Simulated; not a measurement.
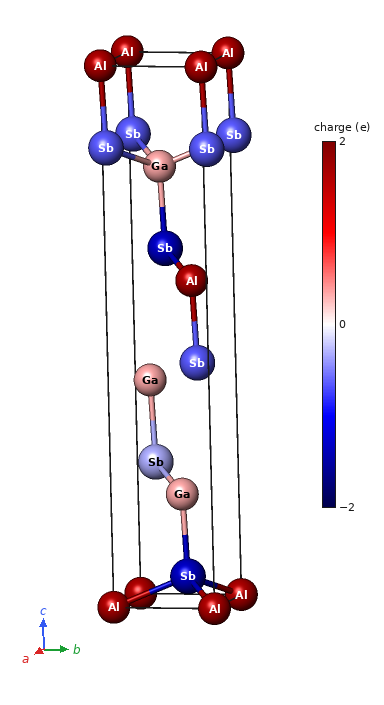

Ball-and-stick drawing of the structure, looking slightly off an axis. The parallelepiped is the cell (the run's own, in a reduced setting). The atoms of this Al2Ga3Sb5 cell are coloured by their Bader charge.

Setup: unnamed code, DFT PBE, scalar-relativistic, plane waves, PAW; plane waves up to 420 eV, k-points about 0.14 Å⁻¹ apart, Gaussian smearing of 0.01 eV, no spin polarisation.

### Interpret the colouring.

Most positive: Al; most negative: Sb. Charges: about Al +1.6 e; Ga +0.3 e; Sb -1.3 to -0.3 e.

Its origin is a structure type filled with these elements by a generator (whether the compound takes this form wasn't checked). Earlier steps of the study, as a rule a relaxation of our own, may have changed the cell and positions, so they can lie some per cent off the listed ones. An electronic-structure calculation with the program was run on it.

Run time: the PBE single point behind this (10 atoms in its input) took 6.1 min of wall time on 4 threads of Intel Xeon 6975P-C (Granite Rapids), with a peak memory of 5.5 GiB. The host was shared with other jobs. The program was a development build.
